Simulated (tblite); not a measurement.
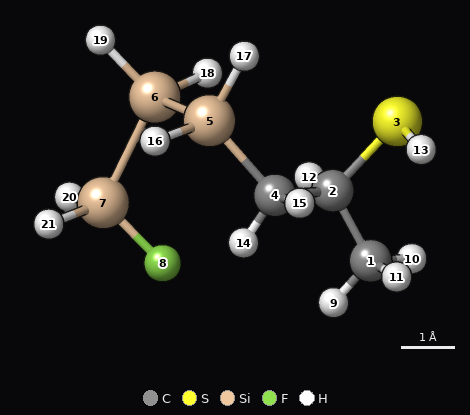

Fig. 1: The starting structure (ball-and-stick view, seen at a tilt; atoms are numbered from 1 in the order of the input).

**C₃H₁₃FSSi₃: geometry relaxation (part 1 of 2)**

- system: C₃H₁₃FSSi₃
- method: GFN2-xTB geometry optimisation, gas phase (tblite 0.8.0)

It belongs to a series of runs on one base structure; here: H on C replaced by SH.

**Log**
```
step      E/eV     max force
  0    -714.37730    1.381
  1    -714.45005    0.539
  2    -714.48957    0.564
  3    -714.51588    0.525
  4    -714.54484    0.393
  5    -714.56300    0.377
  6    -714.57745    0.301
  7    -714.59166    0.332
  8    -714.60260    0.224
  9    -714.60884    0.159
 10    -714.61248    0.124
 11    -714.61591    0.159
 12    -714.62016    0.174
 13    -714.62403    0.151
 14    -714.62648    0.106
 15    -714.62793    0.085
 16    -714.62918    0.077
 17    -714.63059    0.088
 18    -714.63206    0.089
 19    -714.63345    0.086
 20    -714.63480    0.083
 21    -714.63617    0.072
 22    -714.63758    0.081
 23    -714.63903    0.084
 24    -714.64040    0.071
 25    -714.64150    0.065
 26    -714.64234    0.060
 27    -714.64316    0.074
 28    -714.64426    0.082
 29    -714.64565    0.085
 30    -714.64686    0.072
 31    -714.64758    0.055
 32    -714.64806    0.059
 33    -714.64858    0.057
 34    -714.64923    0.072
 35    -714.64987    0.059
 36    -714.65034    0.048
 37    -714.65068    0.055
 38    -714.65101    0.043
 39    -714.65133    0.041
 40    -714.65156    0.041
 41    -714.65173    0.030
 42    -714.65190    0.034
 43    -714.65208    0.035
 44    -714.65224    0.026
 45    -714.65238    0.034
 46    -714.65254    0.040
 47    -714.65275    0.044
 48    -714.65300    0.046
 49    -714.65323    0.031
 50    -714.65341    0.034
 51    -714.65358    0.035
 52    -714.65378    0.043
 53    -714.65403    0.045
 54    -714.65428    0.031
 55    -714.65450    0.029
 56    -714.65472    0.037
 57    -714.65498    0.048
 58    -714.65529    0.058
 59    -714.65565    0.065
 60    -714.65603    0.052
 61    -714.65641    0.052
 62    -714.65676    0.043
 63    -714.65707    0.046
 64    -714.65736    0.050
 65    -714.65765    0.048
 66    -714.65798    0.052
 67    -714.65839    0.061
 68    -714.65886    0.064
 69    -714.65934    0.055
 70    -714.65977    0.046
 71    -714.66015    0.046
 72    -714.66051    0.044
 73    -714.66086    0.041
 74    -714.66121    0.049
 75    -714.66158    0.057
 76    -714.66201    0.059
 77    -714.66258    0.064
 78    -714.66332    0.059
 79    -714.66399    0.060
 80    -714.66435    0.054
 81    -714.66499    0.054
 82    -714.66579    0.072
 83    -714.66664    0.065
 84    -714.66718    0.044
 85    -714.66740    0.046
 86    -714.66769    0.045
 87    -714.66798    0.038
 88    -714.66889    0.030
 89    -714.66918    0.030
 90    -714.66939    0.030
 91    -714.66958    0.033
 92    -714.66996    0.041
 93    -714.67055    0.046
 94    -714.67133    0.049
 95    -714.67194    0.047
 96    -714.67232    0.042
 97    -714.67259    0.043
 98    -714.67279    0.045
 99    -714.67298    0.048
100    -714.67320    0.035
101    -714.67351    0.043
102    -714.67365    0.039
103    -714.67390    0.030
104    -714.67403    0.030
105    -714.67417    0.035
106    -714.67433    0.049
107    -714.67455    0.052
108    -714.67477    0.038
109    -714.67493    0.024
110    -714.67502    0.019
111    -714.67507    0.021
112    -714.67513    0.023
113    -714.67520    0.023
114    -714.67528    0.024
115    -714.67537    0.019
116    -714.67543    0.017
117    -714.67546    0.017
118    -714.67549    0.015
119    -714.67555    0.020
120    -714.67562    0.025
121    -714.67570    0.025
122    -714.67577    0.022
123    -714.67582    0.021
124    -714.67589    0.026
125    -714.67599    0.029
126    -714.67610    0.031
127    -714.67620    0.032
128    -714.67628    0.023
129    -714.67636    0.020
130    -714.67642    0.016
131    -714.67647    0.014
132    -714.67651    0.015
133    -714.67655    0.018
134    -714.67662    0.016
135    -714.67668    0.014
136    -714.67672    0.013
137    -714.67675    0.012
138    -714.67679    0.018
139    -714.67685    0.022
140    -714.67692    0.017
141    -714.67697    0.014
142    -714.67700    0.011
143    -714.67702    0.013
144    -714.67706    0.015
145    -714.67709    0.010
146    -714.67711    0.009
```

**Trajectory as extended XYZ (Å, eV, eV/Å), 10 of the 147 frames kept, from step=0 to step=146**
```
21
Properties=species:S:1:pos:R:3:forces:R:3 step=0 energy=-714.37730
C    -2.3339    1.2253   -0.8084   -0.5570   0.4920  -0.2910
C    -1.5616    0.0414   -0.2697    0.3430   0.5230   0.6810
S    -2.7405   -1.2280    0.3200   -0.0500  -0.0010   0.2360
C    -0.6079    0.4905    0.8557   -0.4970   0.3100   0.2130
Si    0.6845   -0.7249    1.4910    0.2680  -0.9030   0.5040
Si    1.9640   -1.5688   -0.2305   -0.0820  -0.1550  -0.0580
Si    2.8823    0.2885   -1.2363    1.1530  -0.7460   0.1480
F     1.7099    1.2859   -1.6757   -0.1050   0.2700  -0.1240
H    -1.6530    1.9783   -1.2124   -0.0110  -0.1130   0.0450
H    -3.0149    0.9259   -1.6177    0.2070   0.0010   0.2370
H    -2.9458    1.7119   -0.0314    0.2700  -0.2440  -0.1690
H    -0.9958   -0.4100   -1.0851   -0.0350  -0.2270   0.0680
H    -3.3498   -0.4659    1.2610    0.2760  -0.1850  -0.3420
H    -0.0498    1.3631    0.5101   -0.1220   0.0880  -0.1590
H    -1.1932    0.8423    1.7281    0.0270  -0.0840  -0.4570
H     1.5693   -0.0139    2.4576   -0.3290  -0.0390  -0.1600
H     0.0422   -1.8289    2.2381   -0.0250   0.2740   0.0180
H     1.1182   -2.3424   -1.1832    0.3030   0.0400   0.1980
H     3.0261   -2.4774    0.3040   -0.3550   0.2470  -0.2930
H     3.6731   -0.0914   -2.4302   -0.2740   0.4510   0.1630
H     3.7676    1.0152   -0.2820   -0.4050   0.0020  -0.4590
21
Properties=species:S:1:pos:R:3:forces:R:3 step=16 energy=-714.62918
C    -2.3362    1.2302   -0.8095   -0.0090   0.0350   0.0110
C    -1.5382    0.0731   -0.2269    0.0260   0.0670  -0.0290
S    -2.6661   -1.2511    0.3520   -0.0240  -0.0330   0.0150
C    -0.6172    0.5185    0.8955    0.0080   0.0340  -0.0110
Si    0.6101   -0.8049    1.5286   -0.0160   0.0030   0.0710
Si    1.9290   -1.5618   -0.2364   -0.0350  -0.0330   0.0470
Si    2.9774    0.2215   -1.2704    0.0460   0.0160  -0.0120
F     1.7865    1.2377   -1.6937   -0.0250   0.0100  -0.0150
H    -1.6513    1.9677   -1.2260   -0.0230  -0.0190  -0.0220
H    -3.0077    0.8929   -1.5981    0.0410  -0.0190   0.0490
H    -2.9272    1.7120   -0.0310   -0.0160   0.0010  -0.0100
H    -0.9635   -0.4045   -1.0249    0.0080  -0.0430   0.0020
H    -3.3157   -0.4940    1.2390    0.0410  -0.0380  -0.0270
H    -0.0337    1.3660    0.5283    0.0180   0.0230  -0.0310
H    -1.2272    0.9064    1.7152    0.0200  -0.0300   0.0250
H     1.4435   -0.0417    2.4787   -0.0010  -0.0480   0.0220
H    -0.0959   -1.8035    2.3422   -0.0220   0.0230  -0.0680
H     1.1756   -2.3852   -1.2004    0.0000   0.0540  -0.0020
H     2.9697   -2.4884    0.2444   -0.0160   0.0370   0.0120
H     3.7038    0.0633   -2.5268   -0.0150  -0.0100   0.0020
H     3.7754    1.0627   -0.3766   -0.0070  -0.0300  -0.0300
21
Properties=species:S:1:pos:R:3:forces:R:3 step=32 energy=-714.64806
C    -2.3347    1.2200   -0.8084   -0.0020  -0.0170  -0.0020
C    -1.5020    0.0919   -0.2192    0.0100   0.0200  -0.0090
S    -2.5943   -1.2744    0.3442    0.0160   0.0160  -0.0130
C    -0.5937    0.5579    0.9063   -0.0080   0.0030  -0.0090
Si    0.5835   -0.8023    1.5554   -0.0290   0.0040   0.0160
Si    1.9130   -1.5235   -0.2119    0.0030  -0.0050   0.0020
Si    2.9802    0.2194   -1.2963   -0.0080   0.0130   0.0040
F     1.7893    1.2377   -1.7178   -0.0070   0.0250  -0.0060
H    -1.6769    1.9562   -1.2693   -0.0320   0.0030   0.0490
H    -3.0122    0.8405   -1.5709   -0.0050  -0.0020   0.0150
H    -2.9228    1.7042   -0.0286    0.0220   0.0210  -0.0410
H    -0.9103   -0.3719   -1.0138   -0.0050  -0.0150   0.0040
H    -3.2608   -0.5565    1.2488    0.0320  -0.0060  -0.0130
H    -0.0030    1.3963    0.5284    0.0060  -0.0070   0.0110
H    -1.2090    0.9542    1.7179    0.0100  -0.0020  -0.0040
H     1.4009   -0.1503    2.5943   -0.0240   0.0130  -0.0020
H    -0.2172   -1.8082    2.2613    0.0150  -0.0200  -0.0050
H     1.1493   -2.3093   -1.1980    0.0080  -0.0190   0.0230
H     2.9410   -2.4547    0.2810   -0.0060  -0.0090  -0.0170
H     3.6680    0.0267   -2.5710   -0.0070  -0.0050   0.0410
H     3.8029    1.0631   -0.4292    0.0100  -0.0100  -0.0450
21
Properties=species:S:1:pos:R:3:forces:R:3 step=49 energy=-714.65323
C    -2.3364    1.2253   -0.8096    0.0090  -0.0030   0.0130
C    -1.4843    0.1068   -0.2316    0.0070  -0.0110   0.0120
S    -2.5593   -1.2814    0.3121    0.0140   0.0050  -0.0150
C    -0.5879    0.5638    0.9061   -0.0020  -0.0070   0.0040
Si    0.5642   -0.8086    1.5746    0.0000  -0.0040  -0.0290
Si    1.9050   -1.5108   -0.1920    0.0010  -0.0170   0.0130
Si    2.9626    0.2226   -1.2993   -0.0080  -0.0050  -0.0080
F     1.7896    1.2607   -1.7212   -0.0180   0.0070   0.0000
H    -1.6951    1.9749   -1.2697   -0.0040   0.0050   0.0060
H    -3.0148    0.8345   -1.5657    0.0050   0.0240   0.0030
H    -2.9237    1.7016   -0.0256   -0.0100   0.0050  -0.0060
H    -0.8827   -0.3381   -1.0296   -0.0080  -0.0130   0.0020
H    -3.1974   -0.5928    1.2582    0.0120  -0.0090  -0.0090
H     0.0226    1.3932    0.5391   -0.0280   0.0040   0.0130
H    -1.2085    0.9637    1.7118   -0.0030   0.0190  -0.0210
H     1.3372   -0.1563    2.6453    0.0090  -0.0020   0.0010
H    -0.2371   -1.8404    2.2396   -0.0040   0.0000   0.0110
H     1.1380   -2.3145   -1.1623    0.0100   0.0070   0.0140
H     2.9456   -2.4379    0.2809    0.0020  -0.0020   0.0110
H     3.6260   -0.0192   -2.5756    0.0040  -0.0040  -0.0240
H     3.8276    1.0699   -0.4823    0.0110   0.0010   0.0110
21
Properties=species:S:1:pos:R:3:forces:R:3 step=65 energy=-714.65765
C    -2.3315    1.2546   -0.8008   -0.0020   0.0000   0.0070
C    -1.4706    0.1237   -0.2614    0.0120  -0.0090   0.0180
S    -2.5181   -1.3054    0.2240    0.0050   0.0040  -0.0150
C    -0.6002    0.5635    0.9020    0.0030   0.0230   0.0140
Si    0.5438   -0.8044    1.5917    0.0020   0.0030  -0.0380
Si    1.9159   -1.5087   -0.1459    0.0140  -0.0030  -0.0460
Si    2.9378    0.2018   -1.3253   -0.0010  -0.0070   0.0010
F     1.7603    1.2537   -1.7009   -0.0050  -0.0030   0.0150
H    -1.6917    2.0318   -1.2145   -0.0040   0.0120  -0.0030
H    -2.9966    0.8984   -1.5842    0.0030  -0.0150  -0.0060
H    -2.9334    1.6869   -0.0031   -0.0230   0.0100   0.0030
H    -0.8524   -0.2794   -1.0683    0.0030  -0.0140  -0.0020
H    -3.1012   -0.6990    1.2577   -0.0030   0.0000  -0.0210
H     0.0106    1.4016    0.5582    0.0200   0.0130   0.0060
H    -1.2440    0.9577    1.6919   -0.0020  -0.0030   0.0240
H     1.2992   -0.1560    2.6755    0.0120   0.0230   0.0160
H    -0.2651   -1.8360    2.2468   -0.0180  -0.0130   0.0120
H     1.1610   -2.3463   -1.0942   -0.0030  -0.0240  -0.0060
H     2.9753   -2.4052    0.3443   -0.0020   0.0060   0.0160
H     3.5342   -0.0540   -2.6331   -0.0100  -0.0110   0.0020
H     3.8578    1.0377   -0.5574    0.0010   0.0100   0.0020
21
Properties=species:S:1:pos:R:3:forces:R:3 step=81 energy=-714.66499
C    -2.3344    1.3022   -0.7831   -0.0100  -0.0040  -0.0050
C    -1.4272    0.1886   -0.2884    0.0110  -0.0290   0.0360
S    -2.4008   -1.3316    0.0661    0.0140   0.0360   0.0020
C    -0.6103    0.5936    0.9242    0.0250  -0.0030   0.0160
Si    0.5239   -0.7941    1.5887   -0.0080   0.0150   0.0330
Si    1.9271   -1.5407   -0.1049   -0.0130   0.0380   0.0110
Si    2.8793    0.1493   -1.3660    0.0200   0.0030  -0.0010
F     1.6961    1.2319   -1.6150   -0.0070  -0.0090  -0.0250
H    -1.7310    2.1460   -1.1110    0.0190   0.0190   0.0070
H    -2.9352    0.9629   -1.6223   -0.0440  -0.0160  -0.0270
H    -2.9992    1.6374    0.0109   -0.0230  -0.0010   0.0140
H    -0.7650   -0.1274   -1.1002   -0.0060   0.0020   0.0120
H    -3.0022   -0.8649    1.1611    0.0050   0.0160  -0.0480
H    -0.0037    1.4565    0.6403    0.0170  -0.0010   0.0060
H    -1.2799    0.9382    1.7172   -0.0240  -0.0190  -0.0450
H     1.2743   -0.1444    2.6767    0.0240  -0.0010   0.0200
H    -0.3029   -1.8102    2.2502    0.0040  -0.0050   0.0000
H     1.2418   -2.4830   -1.0026   -0.0210  -0.0250  -0.0160
H     3.0132   -2.3365    0.4871    0.0300  -0.0150  -0.0060
H     3.3417   -0.1311   -2.7228   -0.0270   0.0070   0.0010
H     3.8856    0.9742   -0.7029    0.0150  -0.0090   0.0150
```

Run time: the GFN2-xTB geometry optimisation behind this (21 atoms in its input) needed 2.7 s of wall time on one thread of Arm Neoverse N1, with a peak memory of 0.18 GiB. The host was shared, so the time is rough.
